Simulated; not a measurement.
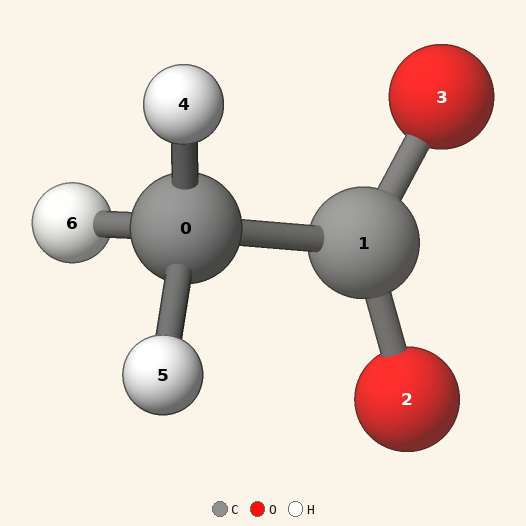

Starting geometry of the run. Atoms are numbered from 0, in the order of the input.

Input:

```yaml
crystal:
  periodic: [false, false, false]
  atoms:
    - {symbol: C, position_ang: [-0.330922, 0.543707, -0.162517]}
    - {symbol: C, position_ang: [0.477776, -0.726735, 0.207016]}
    - {symbol: O, position_ang: [0.854513, -0.795457, 1.396377]}
    - {symbol: O, position_ang: [0.642119, -1.552776, -0.715750]}
    - {symbol: H, position_ang: [-0.276312, 0.751403, -1.234251]}
    - {symbol: H, position_ang: [0.096943, 1.612328, 0.548531]}
    - {symbol: H, position_ang: [-1.382011, 0.372570, 0.097026]}
basis:
  gaussian: {orbitals: def2-TZVPD}
total_charge: -1
hamiltonian: {xc: pbe0, dispersion: d4}
relax: {f_tol: 0.005, max_steps: 200, constraints: [{distance: [0, 5]}]}
```

What the program printed (its end):

```
  distance C 0 - H 5 held at 1.353000 Å   reaction = +3.9640e0 eV/Å
869 factors; their error is unknown
mean field -6213.51287583 eV, -228.3423865163 hartree, gradient 1.2e-5 eV, S^2 0.000000; 1 other end points of the search recorded, 0 dependent functions left out
the calculation of the forces begins
reference -6213.51291307 eV, -228.3423878850 hartree; 16, 16 occupied and 165, 165 virtual orbitals, 869 factors
Total energy: -6213.61012588 eV, -228.3459603899 hartree
Atom 0 at    -0.386824     0.497709    -0.147298 Å, force     2.146607     3.233661     0.802533 eV/Å
Atom 1 at     0.470434    -0.734056     0.215107 Å, force     0.001838     0.000369     0.001612 eV/Å
Atom 2 at     0.354484    -1.142180     1.389811 Å, force    -0.000142    -0.000477    -0.001536 eV/Å
Atom 3 at     1.186448    -1.179820    -0.706050 Å, force    -0.000491    -0.000835     0.000356 eV/Å
Atom 4 at    -0.608661     0.567062    -1.213284 Å, force     0.000135     0.000282     0.001589 eV/Å
Atom 5 at     0.346497     1.601193     0.126879 Å, force    -2.149087    -3.233205    -0.803572 eV/Å
Atom 6 at    -1.280272     0.595133     0.471267 Å, force     0.001141     0.000205    -0.000982 eV/Å
Dipole moment:    -0.435359     0.543202    -0.182700 e Å
```

Time and hardware: the run behind this (7 atoms in its input) needed 84 s on 2 threads (processor not recorded). The program was a development build.
